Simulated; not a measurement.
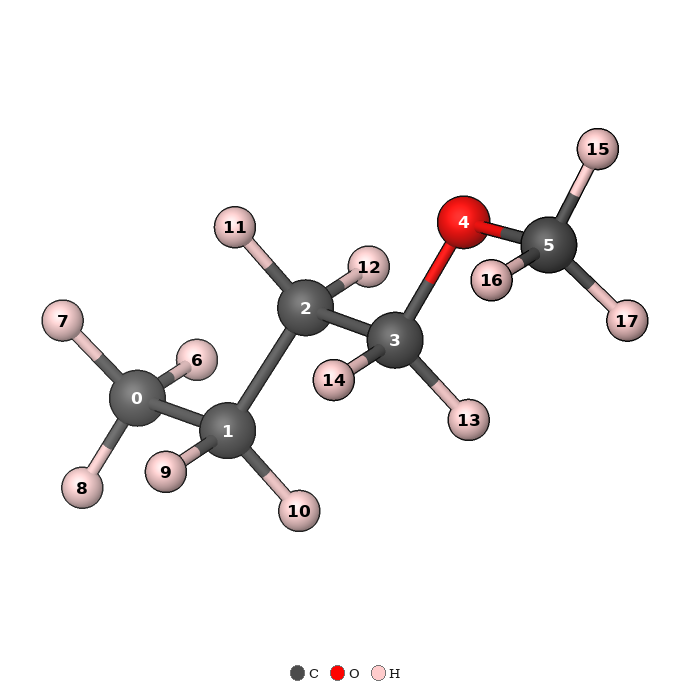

The picture shows the input geometry. Atoms are numbered from 0, in the order of the input.

Input file:

```yaml
crystal:
  periodic: [false, false, false]
  atoms:
    - {symbol: C, position_ang: [-1.563860, -1.021308, 2.276842]}
    - {symbol: C, position_ang: [-0.335618, -0.480986, 1.565369]}
    - {symbol: C, position_ang: [-0.587420, -0.197526, 0.093920]}
    - {symbol: C, position_ang: [0.633922, 0.340930, -0.610683]}
    - {symbol: O, position_ang: [0.325997, 0.575725, -1.960052]}
    - {symbol: C, position_ang: [1.416099, 1.079068, -2.676966]}
    - {symbol: H, position_ang: [-1.902447, -1.956074, 1.821561]}
    - {symbol: H, position_ang: [-2.393414, -0.310891, 2.223422]}
    - {symbol: H, position_ang: [-1.362272, -1.218887, 3.332035]}
    - {symbol: H, position_ang: [0.000655, 0.437186, 2.060907]}
    - {symbol: H, position_ang: [0.488789, -1.196937, 1.662494]}
    - {symbol: H, position_ang: [-1.403122, 0.525248, -0.014533]}
    - {symbol: H, position_ang: [-0.911674, -1.112066, -0.414021]}
    - {symbol: H, position_ang: [1.467553, -0.376735, -0.532683]}
    - {symbol: H, position_ang: [0.970395, 1.275501, -0.131704]}
    - {symbol: H, position_ang: [1.093936, 1.231308, -3.707513]}
    - {symbol: H, position_ang: [1.761401, 2.039312, -2.267215]}
    - {symbol: H, position_ang: [2.263683, 0.378532, -2.669582]}
basis:
  gaussian: {orbitals: "6-31G*"}
hamiltonian: {xc: {name: BLYP}}
md: {timestep: 1 fs, n_steps: 20, ensemble: nvt_langevin, temperature: 1000, initial_velocities: maxwell_boltzmann, friction: 0.01, seed: 365}
```

Command:

```sh
dft run in.yaml --threads 2 --pin off --events-out ev --progress --plain --max-ram 22528MiB --backend cpu
```

Result (its end):

```
mean field -7422.21319852 eV, -272.7613040889 hartree, gradient 1.6e-5 eV, S^2 0.000000; 1 other end points of the search recorded, 0 dependent functions left out
the calculation of the forces begins
reference -7422.21354095 eV, -272.7613166729 hartree; 25, 25 occupied and 89, 89 virtual orbitals, 1506 factors
md step    20: t =    20.00 fs  T =   600.9 K  F+E_penalty+E_count = -7422.21319852 eV  E_kin = 1.398035 eV  (50 SCF iters)
Total energy: -7422.21354095 eV, -272.7613166729 hartree
Atom 0 at    -1.502579    -1.005048     2.482258 Å, force    -2.714135     0.198904     1.180327 eV/Å
Atom 1 at    -0.394611    -0.301905     1.659593 Å, force     1.751219    -0.717898     1.023767 eV/Å
Atom 2 at    -0.572157    -0.178392     0.103533 Å, force     0.319306     1.046760     1.500788 eV/Å
Atom 3 at     0.675520     0.294425    -0.584351 Å, force     1.197655     1.696789    -3.525929 eV/Å
Atom 4 at     0.299346     0.659135    -2.084802 Å, force     1.181527     0.079977     0.591507 eV/Å
Atom 5 at     1.508371     1.047753    -2.893203 Å, force    -0.822973    -2.656418     1.976291 eV/Å
Atom 6 at    -1.850318    -2.065035     2.076401 Å, force     0.871743     1.817404     0.844574 eV/Å
Atom 7 at    -2.439866    -0.318320     2.430938 Å, force     0.849534    -1.069446    -0.182512 eV/Å
Atom 8 at    -1.370978    -1.022913     3.695793 Å, force     0.385192    -0.289290    -2.746248 eV/Å
Atom 9 at    -0.313538     0.785090     2.052342 Å, force     0.515735    -1.559949    -0.193677 eV/Å
Atom 10 at     0.563537    -1.000719     1.887259 Å, force    -1.289113     1.980565    -0.500743 eV/Å
Atom 11 at    -1.381052     0.536085    -0.109045 Å, force    -0.146085    -0.040547    -0.121337 eV/Å
Atom 12 at    -0.794360    -1.117058    -0.314481 Å, force    -0.763252    -1.642790    -0.716158 eV/Å
Atom 13 at     1.502339    -0.411001    -0.752227 Å, force    -0.164266    -0.612180     0.659460 eV/Å
Atom 14 at     1.173755     1.238867    -0.291380 Å, force    -0.436408    -0.107385     0.886203 eV/Å
Atom 15 at     1.172081     1.282472    -3.850586 Å, force    -1.170830     0.235052    -2.065635 eV/Å
Atom 16 at     2.009428     1.932898    -2.575639 Å, force     0.744537     0.974718     1.074671 eV/Å
Atom 17 at     2.223205     0.173733    -3.004365 Å, force    -0.309386     0.665734     0.314649 eV/Å
Dipole moment:     0.202805     0.005889     0.154550 e Å
```

Self-consistency was reached.

Cost: the run behind this (18 atoms in its input) took 63 s on 2 threads of AMD EPYC 7R13. The host was shared, and the program was a development build.
